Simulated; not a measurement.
# Thickness series of a Os/BeO/Rh junction, part 3 of 5

Aim: the conductance of Os/BeO/Rh junctions as the barrier thickens. The lower electrode is Os hcp(0001), the upper one Rh fcc(111); the barrier is BeO wurtzite(0001) (whole bilayers). In the first transport cell, after relaxation, the nearest pair of electrode and barrier is Os–O at 2.15 Å, along the normal, at the lower face and Rh–Be at 2.46 Å, along the normal, at the upper one. All share a net of side 2.75 Å, which strains the lower electrode by +0.0 %, the upper one by +1.5 % and the barrier by +1.5 %, against typed lattice constants near PBE's. The first steps treat the bulk electrodes alone.

PBE DFT, plane waves, PAW files (the session's first sound run).

So far. Step 4 (Relaxation): The largest force component on a free atom ends at 0.013 eV/Å. The work functions of the outer faces are 5.26 and 5.14 eV.

### 5. T(E) of the junction

This step: PBE DFT, plane waves, PAW files; ballistic transmission by layer matching between semi-infinite leads.

System of this step: Os/BeO/Rh. The cell holds 27 atoms: 11 Os, 4 O, 4 Be and 8 Rh. Its edges and angles: a = 2.750 Å, b = 2.750 Å, c = 62.706 Å, α = 90.0°, β = 90.0°, γ = 120.0°. Regions: left electrode, 11 atoms (11 Os); barrier, 8 atoms (4 O and 4 Be); right electrode, 8 atoms (8 Rh). Vacuum lies along c.

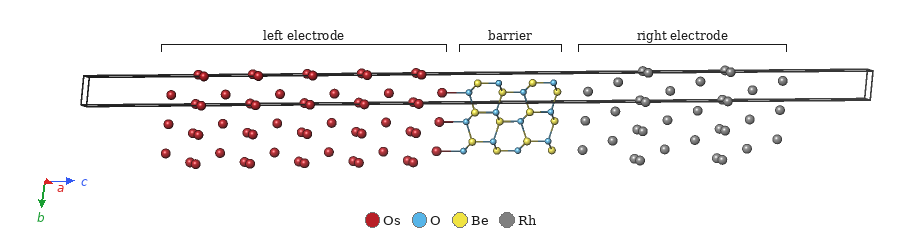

The cell of this step (osmium red, oxygen blue, beryllium yellow, rhodium grey). 1×3×1 cells are drawn. Some periodic images of atoms are drawn too.

The relaxed core is set between ideal electrode layers (this cell holds 8 atomic planes between the electrodes; where that differs from the relaxed slab, whole periods were copied in or cut out without a new relaxation), which the solver continues as semi-infinite leads. A wide energy window on a coarse mesh (18×18) shows where the Fermi level lies against the barrier's bands; the projected density of states shows how far the metals' states reach in.

Contents of input.yaml:

```yaml
crystal:
  lattice:
    - [2.75, 0.0, 0.0]
    - [-1.375, 2.3815698604, 0.0]
    - [0.0, 0.0, 62.7060694067]
  atoms:
    - { symbol: Os, position: [0.33333333, 0.66666667, 0.1116319372] }
    - { symbol: Os, position: [0.0, 0.0, 0.1463365119] }
    - { symbol: Os, position: [0.33333333, 0.66666667, 0.1810410867] }
    - { symbol: Os, position: [0.0, 0.0, 0.2157456614] }
    - { symbol: Os, position: [0.33333333, 0.66666667, 0.2504502362] }
    - { symbol: Os, position: [0.0, 0.0, 0.285154811] }
    - { symbol: Os, position: [0.33333333, 0.66666667, 0.3198593857] }
    - { symbol: Os, position: [0.0, 0.0, 0.3545639605] }
    - { symbol: Os, position: [0.33333333, 0.66666667, 0.3892685352] }
    - { symbol: Os, position: [0.0, 0.0, 0.42397311] }
    - { symbol: Os, position: [0.33333333, 0.66666667, 0.457246151] }
    - { symbol: O, position: [0.33333333, 0.66666667, 0.4915573405] }
    - { symbol: Be, position: [0.66666667, 0.33333333, 0.4992250875] }
    - { symbol: O, position: [0.66666667, 0.33333333, 0.5260421051] }
    - { symbol: Be, position: [0.33333333, 0.66666667, 0.5343502983] }
    - { symbol: O, position: [0.33333333, 0.66666667, 0.5610004147] }
    - { symbol: Be, position: [0.66666667, 0.33333333, 0.5692937494] }
    - { symbol: O, position: [0.66666667, 0.33333333, 0.5960255619] }
    - { symbol: Be, position: [0.33333333, 0.66666667, 0.6043140161] }
    - { symbol: Rh, position: [0.33333333, 0.66666667, 0.643484696] }
    - { symbol: Rh, position: [0.66666667, 0.33333333, 0.6783210264] }
    - { symbol: Rh, position: [0.0, 0.0, 0.7133288658] }
    - { symbol: Rh, position: [0.33333333, 0.66666667, 0.7483367052] }
    - { symbol: Rh, position: [0.66666667, 0.33333333, 0.7833445446] }
    - { symbol: Rh, position: [0.0, 0.0, 0.818352384] }
    - { symbol: Rh, position: [0.33333333, 0.66666667, 0.8533602234] }
    - { symbol: Rh, position: [0.66666667, 0.33333333, 0.8883680628] }
kpoints:
  mp_grid: { grid: [12, 12, 1] }
scf:
  occupations: { method: fermi_dirac, width: 0.1 }
  max_iter: 150
hamiltonian:
  xc: pbe
output:
  transmission:
    kmesh: [18, 18]
    e_range: [-2, 3]
    de: 0.1
    leads: [[4, 6], [23, 24]]
  dos: { projected: true, e_range: [-6, 5], de: 0.05 }
  write_potential: true
  write_density: true
  volumetric_format: npy
  elf: true
```

Run with:

```sh
dft run input.yaml --threads 4 --pin off --max-ram 12288MiB --backend cpu --events-out ev --progress --plain --runs-dir out
```

Numbers of over 12 decimals in the logs are rounded to 6 here.

Log:

```text
[...]
Crystal: 27 atoms, lattice volume = 410.682 Å³
Basis set: ecut = 420 eV, 8039 PW (Γ)
Bands: 207, of which v1, the nominal top of the filled ones, is band 172 counted from 1 (171 counted from 0)
Symmetry: 6 space group operations
[...]
k-points: 19 of 144 (time reversal used)
[...]
SCF iter   1: F=—  HF=-179104.556385 eV  |F-HF|=—  |Δ(HF+E_count)|=         —  Δρ=5.07e-2  dr2=2.96e3  ethr=1.77e-3  ⟨swp⟩=7.1  Hψ=16359  notcnv=0  defer=56
[...]
SCF iter  11: F=-179101.911585 eV  HF=-179101.911585 eV  |F-HF|=7.97e-9  |Δ(HF+E_count)|=   4.28e-9  Δρ=1.17e-6  dr2=1.43e-8  ethr=2.91e-11  ⟨swp⟩=11.1  Hψ=11102  notcnv=0
SCF 1 converged in 11 iterations: F = -179101.911585 eV  dr2 = 1.43e-8
[...]
transmission: 226 of 2257 steps passed
transmission: 452 of 2257 steps passed
[...]
transmission: 2257 of 2257 steps passed
WARN: The output density's exchange-correlation potential varies sharply where the density is thin. Do not read a vacuum level from v_tot or v_xc, or from such a field of the output density. On a cell that repeats whose density bears no net charge and no dipole along the vacuum's axis use v_es (v_loc + v_h of the components); under efield.dipole_correction with no amplitude use v_es + v_field, which holds any externa [...]
SCF converged after 11 iterations
Free energy (F): -179101.911585 eV
[...]
Internal energy: -179101.253706 eV  (E = F + TS)
E sigma→0 (E₀):  -179101.582646 eV
Entropy (-TS):   -0.657879 eV (-24.366 meV/atom)
Fermi energy:    15.824118 eV
[...]
--- Band table (eV; the first three rows and the last of 19) ---
  k-point 0: bands = [... 168 lower, 14.8172, 14.8172, 14.8355, 14.8355, 14.9172, 14.9172, 15.0764, 15.0764, ... 31 higher]
  k-point 1: bands = [... 168 lower, 14.6012, 14.6402, 14.6568, 14.7374, 14.8043, 14.8181, 14.9911, 15.0021, ... 31 higher]
  k-point 2: bands = [... 168 lower, 14.4083, 14.4258, 14.4862, 14.5043, 14.5749, 14.7344, 14.7379, 14.8404, ... 31 higher]
  k-point 18: bands = [... 168 lower, 15.9603, 16.0142, 16.1682, 16.1831, 16.2119, 16.3004, 16.7067, 17.0220, ... 31 higher]
--- Transmission ---
  basis      : 55 plane waves across, 61 finite elements along
  points     : 37, standing for a mesh of 18 x 18
  energies   : 51 from -2.000000 to 3.000000 eV about the Fermi level, 0.100000 eV apart; the leads are filled to 0.000000 eV, and channels, transmission and decay are at 0.000000 eV
  crystal 0  : Os2, at the sites [4, 6], period 4.3524 Å, over 21.76 Å; its Hamiltonian steps by up to 50.7 meV: too much for a lead, lay more layers or, if its atoms are ordered, name the step of that order
    offset         : up to 0.0000 Å between an atom of the period and one for which it stands
    channels       : 1.225309e0 a spin
    conductance    : none, the energies end too early or step too widely for 300 K: set another output.transmission.e_range or a lower de, or, where they end at an eighth of basis.ecutwfc, a higher one
    slowest decay  : 0.1016 /Å at (0.2222, 0.2222)
  crystal 1  : Rh1, at the sites [23, 24], period 2.1952 Å, over 17.56 Å; its Hamiltonian steps by up to 5.9 meV
[...]
channels       : 1.796296e0 a spin
[...]
junction   : crystal 0 to crystal 1, 17.49 to 46.53 Å
    transmission   : 2.119796e-5 a spin
[...]
```

Wall time 2.4 min (4 threads of Arm Neoverse V2, shared host); peak memory 2.9 GiB; 8.4 min of CPU time.

Numbers from this step:

* free energy: -179101.9116 eV
* Fermi energy: 15.82 eV
* level to which the leads are filled: 0 eV from the Fermi level
* transmission at the Fermi level (a spin, zone mean): 2.12e-5
* channels of the lower lead: 1.225
* channels of the upper lead: 1.796
* potential step in the lower lead: 50.7 meV
* potential step in the upper lead: 5.9 meV

One spin. The transmission, zone mean by energy, zero at the Fermi level:

```
energy (eV)  transmission, zone mean
      -2.00                  0.00172
      -1.60                   4.6e-4
      -1.30                   4.1e-4
      -1.20                   1.5e-4
      -1.00                   2.3e-4
      -0.80                   1.4e-4
      -0.50                   6.0e-5
      -0.30                   1.5e-4
      -0.10                   2.5e-5
       0.00                   2.1e-5
       0.30                   3.4e-5
       0.70                   2.1e-5
       1.10                   5.3e-5
       1.50                   9.9e-5
       1.70                   1.6e-4
       1.80                   1.5e-4
       2.20                   1.5e-4
       2.30                   2.3e-4
       2.60                   1.2e-4
       3.00                   2.2e-4
```

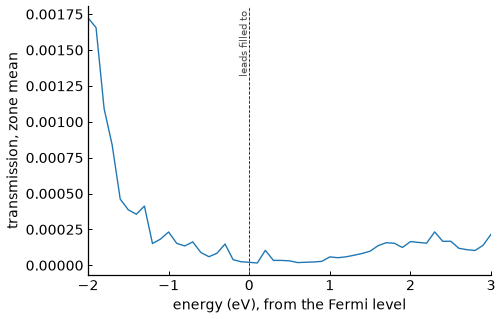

Transmission, zone mean, plotted against energy.

One spin. Open channels, zone mean against energy, zero at the Fermi level:

```
energy (eV)  lower lead  upper lead
     -2.000        1.67        1.81
     -1.500        1.42        1.75
     -1.000        1.30        1.91
     -0.500        1.32        1.70
      0.000        1.23        1.80
      0.500        1.11        1.91
      1.000        1.47       0.605
      1.500        1.77       0.657
      2.000        1.91       0.694
      2.500        1.13       0.769
      3.000       0.833       0.806
```

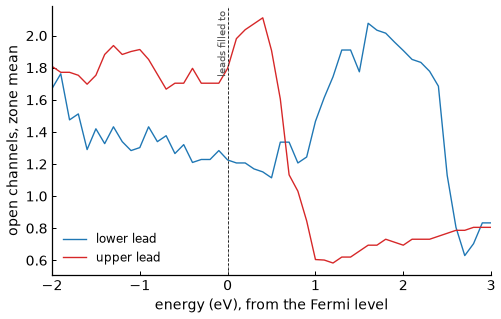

Open channels, zone mean, plotted against energy.

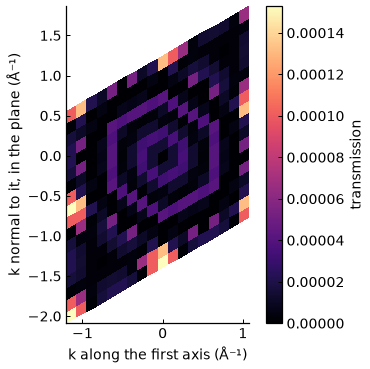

Transmission over k1 and k2. At 0.0000 eV from the Fermi level.

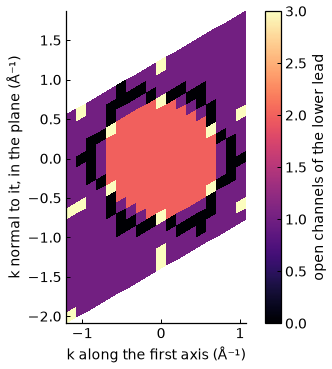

Open channels of the lower lead over k1 and k2. At 0.0000 eV from the Fermi level.

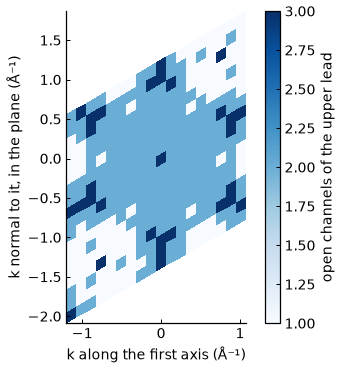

Open channels of the upper lead over k1 and k2. At 0.0000 eV from the Fermi level.

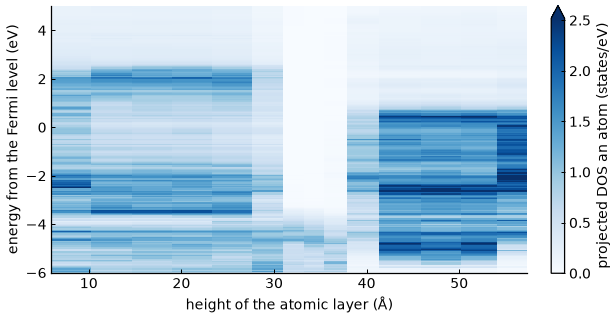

Projected DOS an atom over height of the atomic layer and energy from the Fermi level. Layers: Os Os Os Os Os Os Os Os Os Os Os O Be O Be O Be O Be Rh Rh Rh Rh Rh Rh Rh Rh; projections on atoms miss part of the total, and the computed bands can run out at the top of the range; a column is the mean of 2 neighbouring layers, the last of those left over.

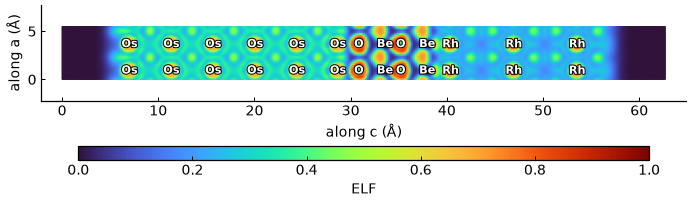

ELF in the ca plane at fractional y = 0.667, with atoms of Os and O and Be and Rh within 0.2 Å of it. It is the smooth field of the valence electrons, not physical close to the nuclei.

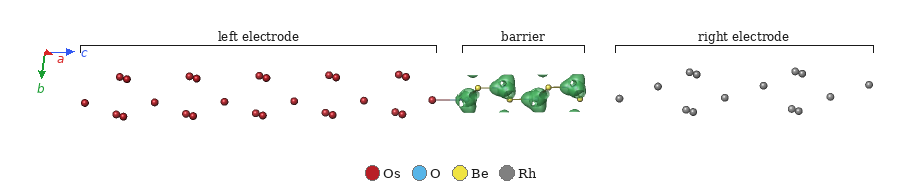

Surface of ELF = 0.8.

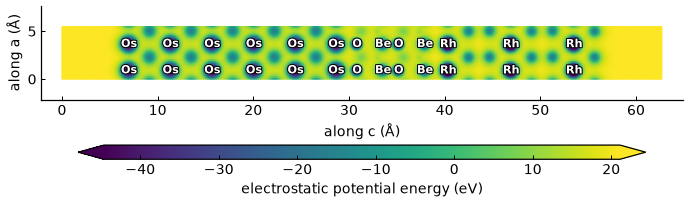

Electrostatic potential energy in the ca plane at fractional y = 0.667, with atoms of Os and O and Be and Rh within 0.2 Å of it. With pseudopotentials it is smooth inside the atoms' cores, unlike the true potential.

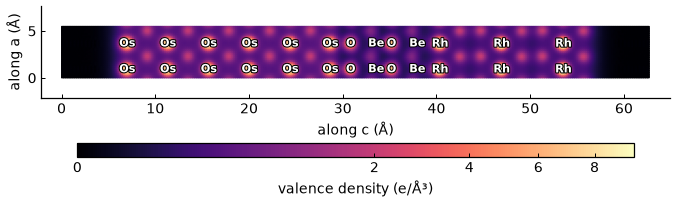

Valence density in the ca plane at fractional y = 0.667, with atoms of Os and O and Be and Rh within 0.2 Å of it. It is the smooth field of the valence electrons, not physical close to the nuclei. The colour scale is stretched toward low values.

At the Fermi level the transmission is 2.1e-5, as a zone mean for one spin on this coarse mesh. At the Fermi level the layers of this cell's barrier hold from 1.2e-4 to 0.043 states an eV and atom. In the worse lead the potential repeats within 51 meV, which the program flags as too much for a lead, so G carries that doubt.

### 6. Conductance, atomic planes in the barrier 4, gap between the electrodes 7.29 Å

System of this step: Os/BeO/Rh. The cell holds 23 atoms: 11 Os, 2 O, 2 Be and 8 Rh. Cell: a = 2.750 Å, b = 2.750 Å, c = 58.318 Å, α = 90.0°, β = 90.0°, γ = 120.0°. Regions: left electrode, 11 atoms (11 Os); barrier, 4 atoms (2 O and 2 Be); right electrode, 8 atoms (8 Rh). Vacuum lies along c.

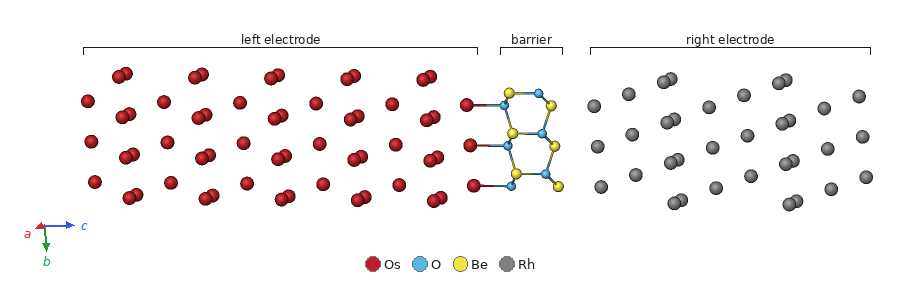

The cell of this step (osmium red, oxygen blue, beryllium yellow, rhodium grey). 1×3×1 cells are drawn. Some periodic images of atoms are drawn too.

The conductance needs T(E) within ten thermal energies of the Fermi level, on steps under 1.5 kT, and a finer mesh (30×30), since the current can rest on few wavevectors.

Contents of input.yaml:

```yaml
crystal:
  lattice:
    - [2.75, 0.0, 0.0]
    - [-1.375, 2.3815698604, 0.0]
    - [0.0, 0.0, 58.317681903]
  atoms:
    - { symbol: Os, position: [0.33333333, 0.66666667, 0.1200322059] }
    - { symbol: Os, position: [0.0, 0.0, 0.1573482891] }
    - { symbol: Os, position: [0.33333333, 0.66666667, 0.1946643724] }
    - { symbol: Os, position: [0.0, 0.0, 0.2319804557] }
    - { symbol: Os, position: [0.33333333, 0.66666667, 0.2692965389] }
    - { symbol: Os, position: [0.0, 0.0, 0.3066126222] }
    - { symbol: Os, position: [0.33333333, 0.66666667, 0.3439287055] }
    - { symbol: Os, position: [0.0, 0.0, 0.3812447887] }
    - { symbol: Os, position: [0.33333333, 0.66666667, 0.418560872] }
    - { symbol: Os, position: [0.0, 0.0, 0.4558769552] }
    - { symbol: Os, position: [0.33333333, 0.66666667, 0.4916537823] }
    - { symbol: O, position: [0.33333333, 0.66666667, 0.5285468781] }
    - { symbol: Be, position: [0.66666667, 0.33333333, 0.5367916207] }
    - { symbol: O, position: [0.66666667, 0.33333333, 0.5656266106] }
    - { symbol: Be, position: [0.33333333, 0.66666667, 0.5745387684] }
    - { symbol: Rh, position: [0.33333333, 0.66666667, 0.6166570297] }
    - { symbol: Rh, position: [0.66666667, 0.33333333, 0.6541147833] }
    - { symbol: Rh, position: [0.0, 0.0, 0.6917569518] }
    - { symbol: Rh, position: [0.33333333, 0.66666667, 0.7293991202] }
    - { symbol: Rh, position: [0.66666667, 0.33333333, 0.7670412887] }
    - { symbol: Rh, position: [0.0, 0.0, 0.8046834572] }
    - { symbol: Rh, position: [0.33333333, 0.66666667, 0.8423256257] }
    - { symbol: Rh, position: [0.66666667, 0.33333333, 0.8799677941] }
kpoints:
  mp_grid: { grid: [12, 12, 1] }
scf:
  occupations: { method: fermi_dirac, width: 0.1 }
  max_iter: 150
hamiltonian:
  xc: pbe
output:
  transmission:
    kmesh: [30, 30]
    e_range: [-0.26, 0.27]
    de: 0.0375
    leads: [[4, 6], [19, 20]]
```

Log:

```text
[...]
Crystal: 23 atoms, lattice volume = 381.941 Å³
Basis set: ecut = 420 eV, 7473 PW (Γ)
Bands: 197, of which v1, the nominal top of the filled ones, is band 164 counted from 1 (163 counted from 0)
Symmetry: 6 space group operations
[...]
k-points: 19 of 144 (time reversal used)
[...]
SCF iter   1: F=—  HF=-177778.498466 eV  |F-HF|=—  |Δ(HF+E_count)|=         —  Δρ=5.58e-2  dr2=2.82e3  ethr=1.77e-3  ⟨swp⟩=7.1  Hψ=15165  notcnv=0  defer=54
[...]
SCF iter  10: F=-177775.526744 eV  HF=-177775.526744 eV  |F-HF|=2.99e-8  |Δ(HF+E_count)|=   2.19e-8  Δρ=1.92e-6  dr2=4.07e-8  ethr=3.05e-11  ⟨swp⟩=11.2  Hψ=11375  notcnv=0
SCF 1 converged in 10 iterations: F = -177775.526744 eV  dr2 = 4.07e-8
[...]
transmission: 487 of 4823 steps passed
transmission: 968 of 4823 steps passed
[...]
transmission: 4823 of 4823 steps passed
SCF converged after 10 iterations
Free energy (F): -177775.526744 eV
[...]
Internal energy: -177774.868713 eV  (E = F + TS)
E sigma→0 (E₀):  -177775.197729 eV
Entropy (-TS):   -0.658031 eV (-28.610 meV/atom)
Fermi energy:    16.366301 eV
[...]
--- Band table (eV; the first three rows and the last of 19) ---
  k-point 0: bands = [... 160 lower, 15.3593, 15.3593, 15.3776, 15.3776, 15.4592, 15.4592, 15.6186, 15.6186, ... 29 higher]
  k-point 1: bands = [... 160 lower, 15.1415, 15.1826, 15.1987, 15.2793, 15.3464, 15.3613, 15.5338, 15.5442, ... 29 higher]
  k-point 2: bands = [... 160 lower, 14.9503, 14.9680, 15.0286, 15.0465, 15.1192, 15.2765, 15.2799, 15.3820, ... 29 higher]
  k-point 18: bands = [... 160 lower, 16.5025, 16.5563, 16.7104, 16.7253, 16.7539, 16.8420, 17.2489, 17.5636, ... 29 higher]
--- Transmission ---
  basis      : 55 plane waves across, 53 finite elements along
  points     : 91, standing for a mesh of 30 x 30
  filling    : by the input's occupations and mesh, since the crystals that have channels conduct as metals do. If one of these is a semiconductor, that mesh has misplaced its level
[...]
filled         : 15.2 meV under the level at which it is neutral
    channels       : 1.221111e0 a spin
    conductance    : 1.4199e15 S/m² at 300 K; may be off by some 0.0 % by where its bands' edges are placed, 3.1 % from the k-mesh, 0.1 % from the distance to neutral
    slowest decay  : 0.0742 /Å at (0.2667, 0.0667)
[...]
filled         : 17.5 meV under the level at which it is neutral
    channels       : 1.766667e0 a spin
[...]
slowest decay  : 0.0509 /Å at (0.4000, 0.2000)
  junction   : crystal 0 to crystal 1, 17.49 to 42.94 Å
    transmission   : 3.301350e-3 a spin
    conductance    : 5.2812e12 S/m² at 300 K (4.0433e12 on every other point, 5.2827e12 on every other energy)
    error estimate : 0.0 % from the energy spacing and 0.7 % from band edges of the leads and from resonances (wavevectors taken as independent; lower de), 28.4 % from the k-mesh, 93.7 % from the steps of its leads' Hamiltonians or their offsets (lay more layers), 6.1 % from the distance to neutral
    resistance     : 1.8876e-1 Ω µm² beyond half of each lead's own
```

The job ended after 2 min (4 threads; peak memory 2.2 GiB; 7.3 min of CPU time).

Numbers from this step:

- free energy: -177775.5267 eV
- Fermi energy: 16.37 eV
- transmission at the Fermi level (a spin, zone mean): 0.003301
- channels of the lower lead: 1.221
- channels of the upper lead: 1.767
- potential step in the lower lead: 50.8 meV
- ballistic conductance of the lower lead: 1.42e15 S/m²
- potential step in the upper lead: 13.2 meV
- ballistic conductance of the upper lead: 2.11e15 S/m²
- junction conductance: 5.28e12 S/m²
- error estimates by source, in the log's order: 0, 0.7, 28.4, 93.7, 6.1 %
- resistance-area product beyond the leads: 0.1888 Ω um²

One spin. The transmission, zone mean by energy, zero at the Fermi level:

```
energy (eV)  transmission, zone mean
     -0.260                  0.00721
     -0.223                   0.0102
     -0.185                   0.0107
     -0.147                  0.00662
     -0.110                   0.0100
     -0.072                  0.00458
     -0.035                  0.00320
      0.003                  0.00330
      0.040                  0.00756
      0.077                  0.00347
      0.115                  0.00304
      0.152                  0.00341
      0.190                  0.00330
      0.228                  0.00318
      0.265                  0.00316
```

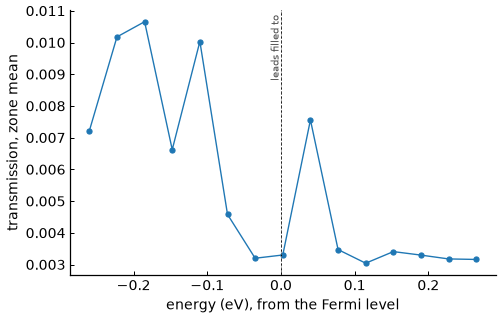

Transmission, zone mean against energy.

One spin. Open channels, zone mean against energy, zero at the Fermi level:

```
energy (eV)  lower lead  upper lead
     -0.260        1.28        1.71
     -0.223        1.26        1.72
     -0.185        1.20        1.74
     -0.147        1.21        1.77
     -0.110        1.21        1.79
     -0.072        1.19        1.74
     -0.035        1.20        1.73
      0.003        1.22        1.77
      0.040        1.19        1.83
      0.077        1.19        1.82
      0.115        1.15        1.85
      0.152        1.18         1.9
      0.190        1.27        1.95
      0.228        1.23        1.97
      0.265        1.19        1.97
```

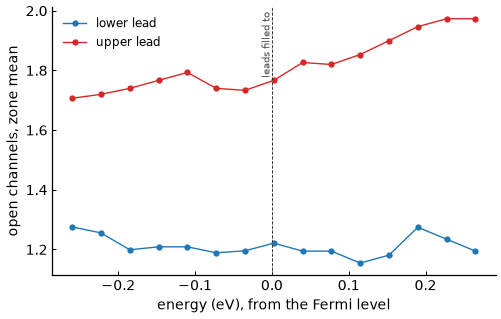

Open channels, zone mean against energy.

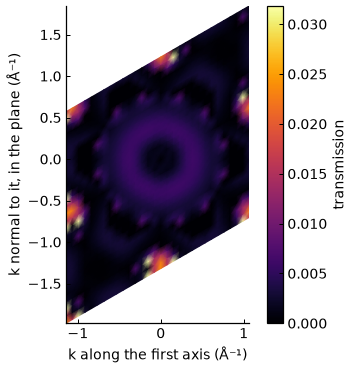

Transmission over k1 and k2. At 0.0025 eV from the Fermi level.

G = 5.3e12 S/m² (1/G = 0.189 Ω µm²). The largest error estimate is 94 %, from the leads' potential steps. In the worse lead the potential repeats within 51 meV, which the program flags as too much for a lead, so G carries that doubt. By hand, Landauer's formula with T at one energy: G = (e²/h) ΣT / A = 3.874e-5 S × 0.00660 / 6.549 Å² = 3.9e12 S/m², with T summed over both spins. The printed value averages T over the Fermi window and is 1.4 times this.

(Continued in part 4 of 5.)

[Logs are printed without paths, hosts, clocks, repeated set-up lines and the standing remarks that a program may print on its own settings, such as how far it seeks lower states.]

[Hosts, paths, dates, database ids (printed as entryN), source tags and the programs' standing remarks are cut or masked in the printed files.]
